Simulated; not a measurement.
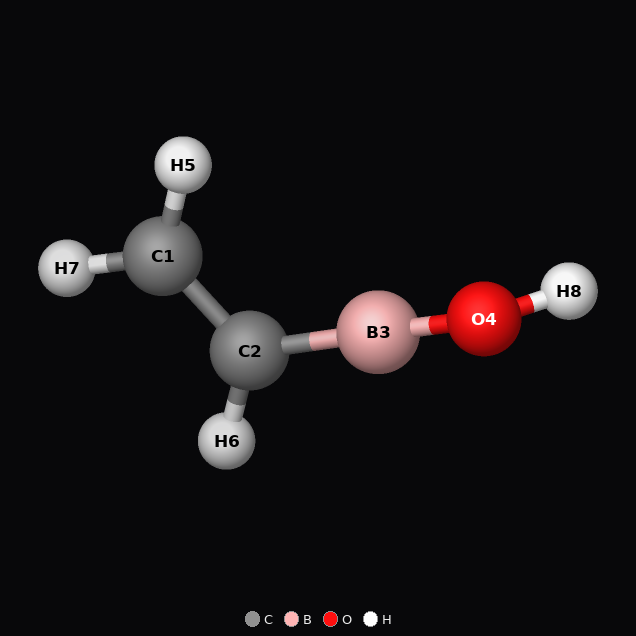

The atoms are numbered. Charge +1, singlet. The geometry was computed by an optimisation with PBE0-D4/def2-TZVP. No frequency run is at hand to confirm it as a minimum.

Q: How are the neighbours of atom 1 arranged?

A: C1 has 3 neighbours (C2 at 1.34, H5 at 1.09, H7 at 1.09 Å); the arrangement is trigonal planar.

Q: How are the neighbours of atom 2 arranged?

A: C2 has 3 neighbours (C1 at 1.34, B3 at 1.47, H6 at 1.09 Å); the arrangement is trigonal planar.

Q: How are the neighbours of atom 3 arranged?

A: B3 has 2 neighbours (C2 at 1.47, O4 at 1.25 Å); the arrangement is linear.

Q: What is the geometry at O4?

A: O4 has 2 neighbours (B3 at 1.25, H8 at 0.97 Å); the arrangement is bent.

The PBE0-D4/def2-TZVP run behind this (8 atoms in its input) needed 11 s (wall time) on 2 threads of Intel Xeon 6975P-C. The host was shared, and the program was a development build.
